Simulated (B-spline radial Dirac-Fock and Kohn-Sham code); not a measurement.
The holmium atom, N5 (4d5/2) edge at 160.0 eV. Method: the first Born approximation on oscillator strengths in a Dirac–Hartree–Slater potential with a Latter tail, continuum alone (no white lines or fine structure) (computed with a B-spline radial atomic code).

A figure with this caption is to be made: «Energy-differential cross section of an inner-shell edge in electron energy loss, for the beam voltage and collection angle in the key.» What will it show?

The spectrum shows a delayed maximum about 15 eV above the edge: 200 b/eV just above threshold, 270 b/eV at most and 57 b/eV 300 eV higher, for 120 kV, 50 mrad. Integrated over the first 100 eV that is 15000 b. For 200 kV, 20 mrad the peak is 190 b/eV. For 300 kV, 20 mrad the peak is 160 b/eV.

Here it is:

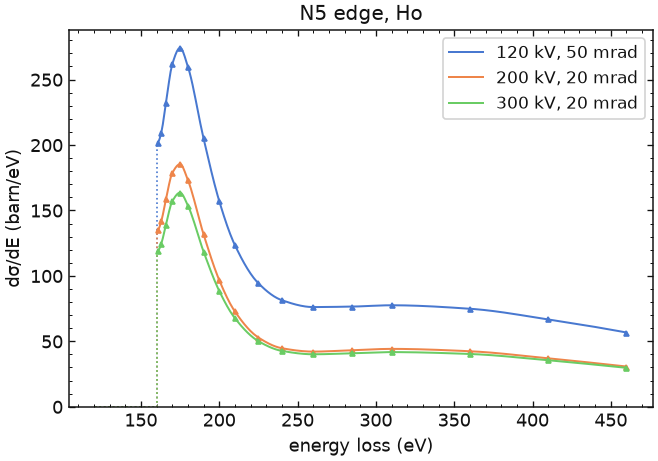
